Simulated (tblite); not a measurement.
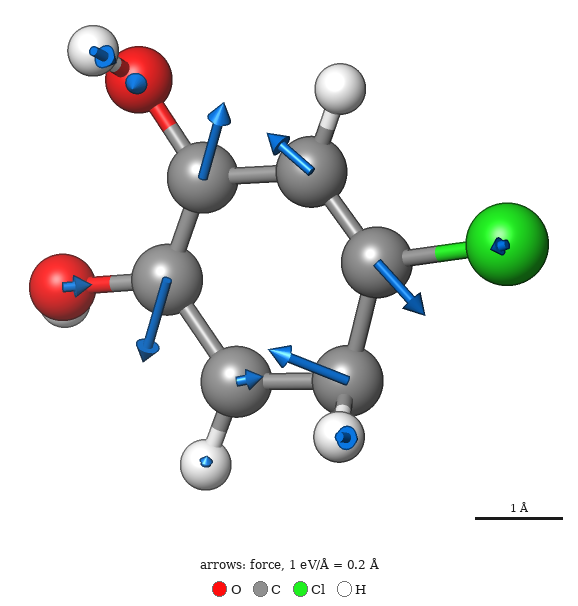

Starting geometry of C$_{6}$H$_{5}$ClO$_{2}$ (charge +1, multiplicity 2) with the computed forces as blue arrows. Style: ball-and-stick. Shown at a tilt.

Theory: tblite, GFN2-xTB geometry optimisation, gas phase. 

Is this structure relaxed? If not, where do the atoms go?

It isn't relaxed: the largest force vector, on a C atom, is 6.01 eV/Å. The final displacements follow the starting forces only in part (cosine between the two patterns 0.33). An H atom moves most after the best rigid fit: 0.93 Å. Largest moves by element: H 0.93 Å, Cl 0.38 Å, C 0.24 Å, O 0.16 Å. Near-neighbour distances that change, for instance: C–C 1.332 → 1.453 Å, C–C 1.476 → 1.369 Å, C–O 1.409 → 1.305 Å, C–Cl 1.775 → 1.693 Å. Bond angles that change, for instance: C–C–H 107.0° → 119.2°, C–C–H 108.7° → 120.6°, C–C–C 110.9° → 120.2°. Among other motions, torsion angles change about C–O by about 75°, C–O by about 70°. The energy falls by 3.038 eV in 60 geometry steps. Cost: 0.36 s on 1 thread of Arm Neoverse V2, on a shared host.
